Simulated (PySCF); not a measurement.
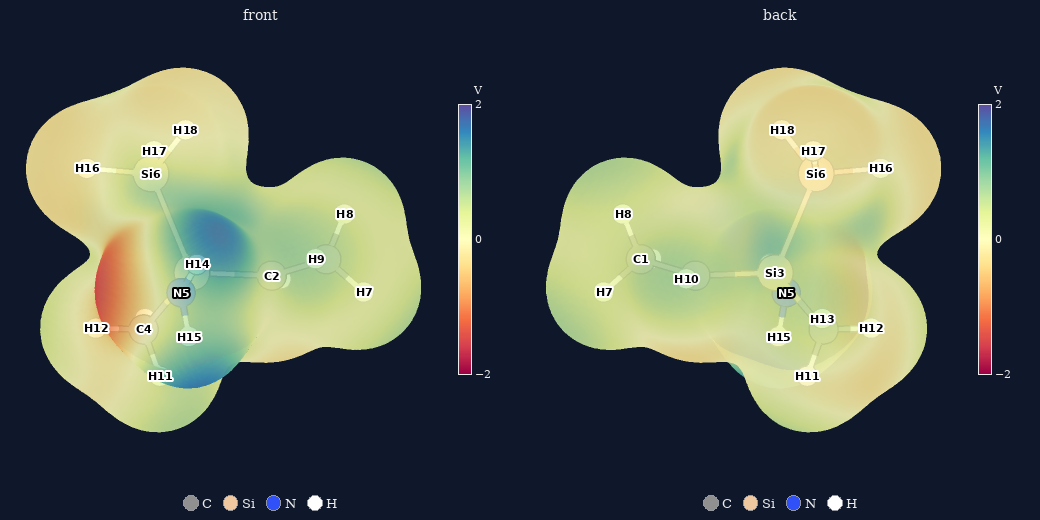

*C3H12NSi2 (doublet). The electrostatic potential painted on the density surface at 0.002 e/bohr³, seen from the front and from behind; red is negative and blue positive.*

Geometry: GFN2-xTB.

Method: UKS B3LYP, pcH-1 on C H N Si, non-relativistic, mean-field spin-orbit, GIAO (PySCF 2.14.0, density-fitted response routines).

```yaml
atoms:
  - { symbol: C, position_ang: [1.3859, -0.8269, -1.9646] }
  - { symbol: C, position_ang: [0.2121, -1.0220, -1.0764] }
  - { symbol: Si, position_ang: [-0.1234, -0.0218, 0.4404] }
  - { symbol: C, position_ang: [-1.1703, -1.0613, 1.6455] }
  - { symbol: N, position_ang: [1.2709, 0.4662, 1.3547] }
  - { symbol: Si, position_ang: [-1.2094, 1.9821, -0.0730] }
  - { symbol: H, position_ang: [1.8035, -1.7904, -2.2672] }
  - { symbol: H, position_ang: [1.1048, -0.3080, -2.8870] }
  - { symbol: H, position_ang: [2.1650, -0.2485, -1.4726] }
  - { symbol: H, position_ang: [-0.5710, -1.6311, -1.5100] }
  - { symbol: H, position_ang: [-0.6561, -1.9666, 1.9517] }
  - { symbol: H, position_ang: [-1.4083, -0.4954, 2.5401] }
  - { symbol: H, position_ang: [-2.1048, -1.3571, 1.1805] }
  - { symbol: H, position_ang: [1.8941, 1.1521, 0.9608] }
  - { symbol: H, position_ang: [1.8107, -0.2452, 1.8228] }
  - { symbol: H, position_ang: [-1.5663, 2.8036, 1.0877] }
  - { symbol: H, position_ang: [-2.4590, 1.7424, -0.8030] }
  - { symbol: H, position_ang: [-0.3872, 2.8344, -0.9419] }
```

Describe the electrostatic potential map.

Answer. The most negative region (about −1.4 V) lies over N5, the most positive (about +1.6 V) over H14 and H15. N5 is a likely acceptor of a hydrogen bond.

The PySCF run behind this (18 atoms in its input) took 93 s of wall time on one thread of Arm Neoverse V1, with a peak memory of 1 GiB. The host was shared, so the time is rough.
